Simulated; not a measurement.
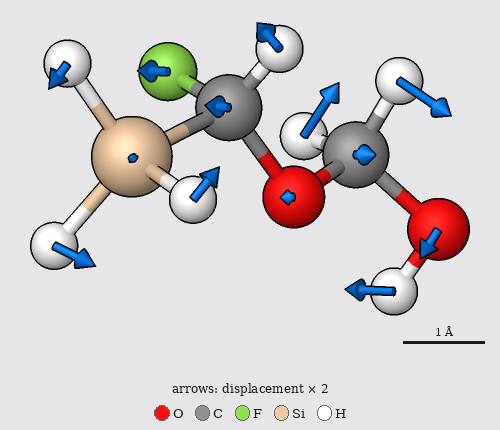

A relaxation of C2H7FO2Si. The starting structure is drawn; blue arrows show the displacements, magnified 2 times. The two geometries are superimposed by the best rigid fit.

The picture is a ball-and-stick view, seen from a free direction.

The run was meant to prepare an end point of a later path (hydrogen shift) calculation, from a guessed geometry; whether the relaxed structure still is that end point isn't judged here.

Level of theory: RKS PBE/STO-3G. Settings: no spin polarisation; force threshold 0.02 eV/Å; at most 50 steps.

Which element moves most?

Hydrogen: up to 0.49 Å, against 0.26 Å for fluorine.

What did the optimiser do to the structure, and how much energy did it gain?

The atom that moves furthest after the best rigid fit is an H atom (0.49 Å). By element the largest moves are H 0.49 Å, F 0.26 Å, O 0.23 Å, C 0.20 Å, Si 0.05 Å. Some distances before and after: C–H 1.042 → 1.138 Å, H–Si 1.542 → 1.455 Å, C–O 1.426 → 1.503 Å, H–Si 1.510 → 1.456 Å. Bond angles that change, for instance: O–C–Si 112.4° → 105.4°, O–C–F 103.9° → 110.6°, F–C–Si 107.4° → 113.9°. Among other motions, groups turn about C–O by about 20°. Over 12 accepted moves (13 points after the start) the energy falls by 74.0 kJ/mol. The largest force component goes from 4.2 to 0.018 eV/Å. The line search rejected the trial step at point 7 of the run, counted from 0.

Limits of the set-up: STO-3G is a minimal basis, so the numbers are rough.

Cost: the PBE/STO-3G relaxation behind this (13 atoms in its input) took 76 s (wall time) on one thread of Arm Neoverse N1, with a peak memory of 0.16 GiB. The command was `dft run input.yaml --threads 1 --pin off --max-ram 2048MiB --backend cpu --events-out ev --progress --plain --runs-dir out`. The host was shared with other jobs. The program was a development build.
